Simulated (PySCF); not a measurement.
## Geometry relaxation, with input and output: C$_{2}$H$_{6}$AlF (charge +1) (part 1 of 3)

C$_{2}$H$_{6}$AlF, charge +1, multiplicity 2, computed with HF/3-21G, UHF (PySCF 2.14.0).

The atoms were displaced at random from an optimised geometry. The geometry is that of the parent species in another charge or spin state. Figures and captions count atoms from 1; the log counts them from 0 in places.

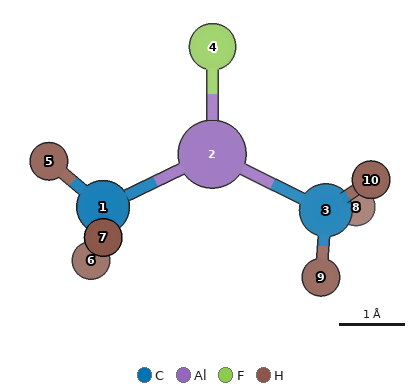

The structure as given in the input (ball-and-stick view, seen at a tilt; atoms are numbered from 1 in the order of the input). Sticks mark near contacts.

### Input file (run.py)
```python
import numpy
from pyscf import gto, symm
from pyscf.hessian import thermo
from pyscf.geomopt.geometric_solver import kernel as optimise

mol = gto.M(
    atom='geometry.xyz',
    spin=1,
    basis='3-21g',
    charge=1,
    max_memory=1860,
    verbose=3,
)

mf = mol.UHF()
mf.conv_tol = 1e-10
mf = mf.newton()
converged, mol_eq = optimise(mf, maxsteps=80)
print('converged:', converged)
print(mol_eq.tostring())

mf.reset(mol_eq)
mol = mol_eq
mf.kernel()
etot = mf.e_tot
print('E = %.10f Eh' % etot)
hess = mf.Hessian().kernel()
modes = thermo.harmonic_analysis(mol, hess)
print('frequencies (1/cm)', numpy.round(modes['freq_wavenumber'], 1))
symm.geom.TOLERANCE = 1e-3  # for the symmetry number
th = thermo.thermo(mf, modes['freq_au'], 298.15, 101325)
thermo.dump_thermo(mol, th)
```

### File geometry.xyz
```
10
C2H6AlF
C     -0.545307     1.412023    -0.880946
Al    -0.291776    -0.418972    -0.368717
C      0.783272    -1.085399     1.118749
F     -1.016434    -1.610830    -1.324040
H     -1.178552     1.521792    -1.763100
H     -0.980239     1.956189    -0.048692
H      0.339490     1.920355    -1.035330
H      0.206680    -1.652935     1.821523
H      1.230009    -0.282716     1.660859
H      1.579098    -1.749125     0.779880
```

Launch command:
```bash
OMP_NUM_THREADS=1 python run.py
```

### Output
```
#|     Arguments passed to driver run_optimizer():      |#
customengine              <pyscf.geomopt.geometric_solver.PySCFEngine object>
maxiter                   80
----------------------------------------------------------
Custom engine selected.
Bonds will be generated from interatomic distances less than 1.20 times sum of covalent radii
30 internal coordinates being used (instead of 30 Cartesians)
Internal coordinate system (atoms numbered from 1):
Distance 1-2
Distance 1-5
Distance 1-6
Distance 1-7
Distance 2-3
Distance 2-4
Distance 3-8
Distance 3-9
Distance 3-10
Angle 2-1-5
Angle 2-1-6
Angle 2-1-7
Angle 5-1-6
Angle 5-1-7
Angle 6-1-7
Angle 1-2-4
Angle 3-2-4
Angle 2-3-8
Angle 2-3-9
Angle 2-3-10
Angle 8-3-9
Angle 8-3-10
Angle 9-3-10
Out-of-Plane 2-1-3-4
Dihedral 5-1-2-3
Dihedral 5-1-2-4
Dihedral 6-1-2-3
Dihedral 6-1-2-4
Dihedral 7-1-2-3
Dihedral 7-1-2-4
Dihedral 1-2-3-8
Dihedral 1-2-3-9
Dihedral 1-2-3-10
Dihedral 4-2-3-8
Dihedral 4-2-3-9
Dihedral 4-2-3-10
Translation-X 1-10
Translation-Y 1-10
Translation-Z 1-10
Rotation-A 1-10
Rotation-B 1-10
Rotation-C 1-10
<class 'geometric.internal.Distance'> : 9
<class 'geometric.internal.Angle'> : 14
<class 'geometric.internal.OutOfPlane'> : 1
<class 'geometric.internal.Dihedral'> : 12
<class 'geometric.internal.TranslationX'> : 1
<class 'geometric.internal.TranslationY'> : 1
<class 'geometric.internal.TranslationZ'> : 1
<class 'geometric.internal.RotationA'> : 1
<class 'geometric.internal.RotationB'> : 1
<class 'geometric.internal.RotationC'> : 1
> ===== Optimization Info: ====
> Job type: Energy minimization
> Maximum number of optimization cycles: 80
> Initial / maximum trust radius (Angstrom): 0.100 / 0.300
> Convergence Criteria:
> Will converge when all 5 criteria are reached:
>  |Delta-E| < 1.00e-06
>  RMS-Grad  < 3.00e-04
>  Max-Grad  < 4.50e-04
>  RMS-Disp  < 1.20e-03
>  Max-Disp  < 1.80e-03
> === End Optimization Info ===

Geometry optimization cycle 1
Cartesian coordinates (Angstrom)
 Atom        New coordinates             dX        dY        dZ
   C  -0.545307   1.412023  -0.880946    0.000000  0.000000  0.000000
  Al  -0.291776  -0.418972  -0.368717    0.000000  0.000000  0.000000
   C   0.783272  -1.085399   1.118749    0.000000  0.000000  0.000000
   F  -1.016434  -1.610830  -1.324040    0.000000  0.000000  0.000000
   H  -1.178552   1.521792  -1.763100    0.000000  0.000000  0.000000
   H  -0.980239   1.956189  -0.048692    0.000000  0.000000  0.000000
   H   0.339490   1.920355  -1.035330    0.000000  0.000000  0.000000
   H   0.206680  -1.652935   1.821523   -0.000000  0.000000  0.000000
   H   1.230009  -0.282716   1.660859    0.000000  0.000000  0.000000
   H   1.579098  -1.749125   0.779880    0.000000  0.000000  0.000000

WARN: Mole.unit (angstrom) is changed to Bohr

WARN: HOMO -0.300262495319003 >= LUMO -0.300262495319003

converged SCF energy = -418.029305236553  <S^2> = 0.80927872  2S+1 = 2.0584253
--------------- SecondOrderUHF_Scanner gradients ---------------
         x                y                z
0 C     0.0330096152    -0.0562800118    -0.0083151973
1 Al     0.0431659301     0.0619150953     0.0593742213
2 C    -0.0533061850     0.0210005250    -0.0580922674
3 F    -0.0157063542    -0.0226598343    -0.0224149714
4 H     0.0005000088     0.0182443701    -0.0020074965
5 H     0.0093512506     0.0070801913    -0.0046711335
6 H    -0.0456503561    -0.0107296539     0.0118476740
7 H     0.0257610646     0.0037702070     0.0031938635
8 H    -0.0024144765    -0.0183331542     0.0008158512
9 H     0.0052895025    -0.0040077344     0.0202694562
----------------------------------------------
cycle 1: E = -418.029305237  dE = -418.029  norm(grad) = 0.160592
Step    0 : Gradient = 5.078e-02/9.603e-02 (rms/max) Energy = -418.0293052366
Hessian Eigenvalues: 2.30000e-02 2.30000e-02 2.53013e-02 ... 3.70394e-01 3.76558e-01 4.24717e-01

Geometry optimization cycle 2
Cartesian coordinates (Angstrom)
 Atom        New coordinates             dX        dY        dZ
   C  -0.519743   1.434543  -0.830479    0.025564  0.022520  0.050467
  Al  -0.370210  -0.534771  -0.461298   -0.078434 -0.115799 -0.092581
   C   0.806600  -1.046528   1.143498    0.023328  0.038871  0.024749
   F  -1.067035  -1.710626  -1.376233   -0.050601 -0.099796 -0.052193
   H  -1.148298   1.509558  -1.714238    0.030254 -0.012234  0.048862
   H  -0.978613   1.911209   0.036285    0.001626 -0.044980  0.084977
   H   0.457347   1.880342  -0.984020    0.117857 -0.040013  0.051310
   H   0.154094  -1.602611   1.815837   -0.052586  0.050324 -0.005686
   H   1.204452  -0.149825   1.607131   -0.025557  0.132891 -0.053728
   H   1.587646  -1.680909   0.723701    0.008548  0.068216 -0.056179
converged SCF energy = -418.060690650648  <S^2> = 0.81498619  2S+1 = 2.0639634
--------------- SecondOrderUHF_Scanner gradients ---------------
         x                y                z
0 C    -0.0027195177    -0.0256034774    -0.0106155062
1 Al     0.0171806677     0.0154693861     0.0261061037
2 C    -0.0240187900     0.0046460274    -0.0323780477
3 F    -0.0042018207    -0.0042889588    -0.0067544084
4 H    -0.0000347904     0.0058455300     0.0001067609
5 H     0.0009256645     0.0037831197     0.0039127132
6 H    -0.0000730023     0.0046134500     0.0022878751
7 H     0.0056774230    -0.0026852653     0.0063292525
8 H     0.0028354104     0.0013400729     0.0041738392
9 H     0.0044287556    -0.0031198847     0.0068314178
----------------------------------------------
cycle 2: E = -418.060690651  dE = -0.0313854  norm(grad) = 0.0631988
Step    1 : Displace = 1.072e-01/1.677e-01 (rms/max) Trust = 1.000e-01 (=) Grad = 1.999e-02/4.058e-02 (rms/max) E (change) = -418.0606906506 (-3.139e-02) Quality = 1.128
Hessian Eigenvalues: 2.30000e-02 2.30010e-02 2.52978e-02 ... 3.71794e-01 3.82669e-01 4.56095e-01

Geometry optimization cycle 3
Cartesian coordinates (Angstrom)
 Atom        New coordinates             dX        dY        dZ
   C  -0.494183   1.434624  -0.777207    0.025560  0.000081  0.053272
  Al  -0.415048  -0.597203  -0.526620   -0.044838 -0.062432 -0.065322
   C   0.825522  -1.001451   1.161487    0.018922  0.045077  0.017990
   F  -1.096450  -1.781109  -1.408695   -0.029415 -0.070483 -0.032463
   H  -1.112826   1.491482  -1.668301    0.035472 -0.018076  0.045936
   H  -0.959225   1.879804   0.090949    0.019388 -0.031405  0.054665
   H   0.507920   1.813778  -0.935831    0.050573 -0.066564  0.048188
   H   0.113869  -1.541799   1.778302   -0.040225  0.060812 -0.037535
   H   1.181345  -0.070650   1.570366   -0.023108  0.079176 -0.036766
   H   1.575317  -1.617093   0.675736   -0.012329  0.063815 -0.047965
converged SCF energy = -418.066476685634  <S^2> = 0.81474773  2S+1 = 2.0637323
--------------- SecondOrderUHF_Scanner gradients ---------------
         x                y                z
0 C    -0.0029269588     0.0058161067    -0.0020962283
1 Al     0.0046620665    -0.0099969114     0.0076623478
2 C    -0.0047382119     0.0038064433    -0.0076899469
3 F     0.0005181983     0.0051078575     0.0000982502
4 H     0.0001710153    -0.0030829376     0.0000547118
5 H     0.0006981243    -0.0011258562     0.0010880824
6 H     0.0021554981    -0.0003161124     0.0005951510
7 H    -0.0004489564    -0.0006768108     0.0001670365
8 H     0.0002302403     0.0008039963     0.0002858902
9 H    -0.0003210157    -0.0003357753    -0.0001652948
----------------------------------------------
cycle 3: E = -418.066476686  dE = -0.00578603  norm(grad) = 0.0192069
Step    2 : Displace = 7.876e-02/1.009e-01 (rms/max) Trust = 1.414e-01 (+) Grad = 6.074e-03/1.343e-02 (rms/max) E (change) = -418.0664766856 (-5.786e-03) Quality = 1.068
Hessian Eigenvalues: 2.30000e-02 2.30014e-02 2.52422e-02 ... 3.75372e-01 3.82934e-01 4.56071e-01

Geometry optimization cycle 4
Cartesian coordinates (Angstrom)
 Atom        New coordinates             dX        dY        dZ
   C  -0.499528   1.441870  -0.783818   -0.005345  0.007246 -0.006611
  Al  -0.421456  -0.592711  -0.543763   -0.006408  0.004492 -0.017143
   C   0.837842  -1.013871   1.178581    0.012320 -0.012420  0.017094
   F  -1.095658  -1.800330  -1.405375    0.000792 -0.019221  0.003320
   H  -1.118690   1.521840  -1.673197   -0.005864  0.030358 -0.004895
   H  -0.966041   1.892004   0.079656   -0.006816  0.012200 -0.011294
   H   0.499081   1.823195  -0.947225   -0.008839  0.009417 -0.011394
   H   0.114278  -1.548957   1.783896    0.000409 -0.007157  0.005594
   H   1.193788  -0.085302   1.587614    0.012443 -0.014653  0.017248
   H   1.582625  -1.627355   0.683817    0.007308 -0.010262  0.008081
converged SCF energy = -418.067521484243  <S^2> = 0.80851982  2S+1 = 2.0576878
--------------- SecondOrderUHF_Scanner gradients ---------------
         x                y                z
0 C    -0.0013437133     0.0107382416    -0.0006525803
1 Al     0.0047737744    -0.0132274303     0.0074584036
2 C    -0.0038329778     0.0049375028    -0.0058155211
3 F    -0.0011202238     0.0034453341    -0.0018935177
4 H    -0.0001074666    -0.0024130177    -0.0001001055
5 H     0.0002771490    -0.0012298213    -0.0001886707
6 H     0.0007966008    -0.0009938029     0.0000775696
7 H     0.0000956217    -0.0002188480     0.0003059231
8 H     0.0004042794    -0.0009715533     0.0005637419
9 H     0.0000569563    -0.0000666051     0.0002447571
----------------------------------------------
cycle 4: E = -418.067521484  dE = -0.0010448  norm(grad) = 0.0217086
Step    3 : Displace = 2.008e-02/3.122e-02 (rms/max) Trust = 2.000e-01 (+) Grad = 6.865e-03/1.592e-02 (rms/max) E (change) = -418.0675214842 (-1.045e-03) Quality = 1.774
Hessian Eigenvalues: 1.54065e-02 2.30005e-02 2.30026e-02 ... 3.77691e-01 4.22733e-01 4.97614e-01

Geometry optimization cycle 5
Cartesian coordinates (Angstrom)
 Atom        New coordinates             dX        dY        dZ
   C  -0.538549   1.473637  -0.839566   -0.039021  0.031767 -0.055748
  Al  -0.456400  -0.513078  -0.650683   -0.034944  0.079633 -0.106920
   C   0.919078  -1.117419   1.298200    0.081235 -0.103549  0.119619
   F  -1.032283  -1.904855  -1.306894    0.063375 -0.104524  0.098482
   H  -1.160919   1.712187  -1.699289   -0.042229  0.190347 -0.026092
   H  -1.001664   1.957887   0.004811   -0.035623  0.065883 -0.074845
   H   0.433994   1.887441  -1.032296   -0.065087  0.064245 -0.085071
   H   0.095098  -1.605536   1.793315   -0.019180 -0.056579  0.009419
   H   1.256831  -0.179395   1.685053    0.063043 -0.094092  0.097438
   H   1.611056  -1.700487   0.707534    0.028431 -0.073131  0.023717
converged SCF energy = -418.069771906865  <S^2> = 0.7655408  2S+1 = 2.0154809
--------------- SecondOrderUHF_Scanner gradients ---------------
         x                y                z
0 C     0.0071885990     0.0098773635     0.0071331400
1 Al     0.0033072352    -0.0083609727     0.0006437249
2 C     0.0080812821    -0.0011328273     0.0147261467
3 F    -0.0054652330    -0.0072289155    -0.0058010083
4 H     0.0005963764     0.0062013101     0.0023852352
5 H    -0.0026896060     0.0008910006    -0.0076484248
6 H    -0.0074874095    -0.0023310501    -0.0031684602
7 H    -0.0021038179     0.0033194640    -0.0023561683
8 H    -0.0014911999    -0.0036617416    -0.0021356091
9 H     0.0000637735     0.0024263691    -0.0037785762
----------------------------------------------
cycle 5: E = -418.069771907  dE = -0.00225042  norm(grad) = 0.030406
Step    4 : Displace = 1.338e-01/1.967e-01 (rms/max) Trust = 2.828e-01 (+) Grad = 9.615e-03/1.684e-02 (rms/max) E (change) = -418.0697719069 (-2.250e-03) Quality = 0.569
Hessian Eigenvalues: 2.17180e-02 2.30007e-02 2.30069e-02 ... 3.78261e-01 4.24433e-01 5.19252e-01

Geometry optimization cycle 6
Cartesian coordinates (Angstrom)
 Atom        New coordinates             dX        dY        dZ
   C  -0.534295   1.470397  -0.835790    0.004254 -0.003240  0.003776
  Al  -0.450027  -0.508899  -0.623090    0.006373  0.004179  0.027592
   C   0.889589  -1.091539   1.254200   -0.029489  0.025880 -0.044000
   F  -1.046559  -1.857967  -1.328688   -0.014275  0.046888 -0.021794
   H  -1.157914   1.648411  -1.710203    0.003005 -0.063776 -0.010914
   H  -0.993458   1.938740   0.024660    0.008206 -0.019147  0.019848
   H   0.449304   1.880437  -1.010156    0.015309 -0.007003  0.022140
   H   0.114210  -1.605051   1.803556    0.019112  0.000484  0.010242
   H   1.248041  -0.168148   1.668254   -0.008790  0.011247 -0.016799
   H   1.607351  -1.696000   0.717443   -0.003705  0.004487  0.009909
converged SCF energy = -418.071688193208  <S^2> = 0.76999324  2S+1 = 2.0198943
--------------- SecondOrderUHF_Scanner gradients ---------------
         x                y                z
0 C     0.0025764699     0.0108385652     0.0016912247
1 Al     0.0016964182    -0.0087935528     0.0011054212
2 C     0.0005709782     0.0024450081     0.0019133370
3 F    -0.0033495082    -0.0014223016    -0.0039612577
4 H    -0.0007101021     0.0006533563    -0.0004871370
5 H    -0.0012247581    -0.0005909390    -0.0015202194
6 H    -0.0020082811    -0.0019682636    -0.0009803260
7 H     0.0006993824     0.0011534310     0.0005495924
8 H     0.0007966389    -0.0031865604     0.0011570809
9 H     0.0009527620     0.0008712569     0.0005322839
```

The PySCF run behind this (10 atoms in its input) took 20 s on one thread of Arm Neoverse V2. The host was shared with other jobs, which can slow a run.
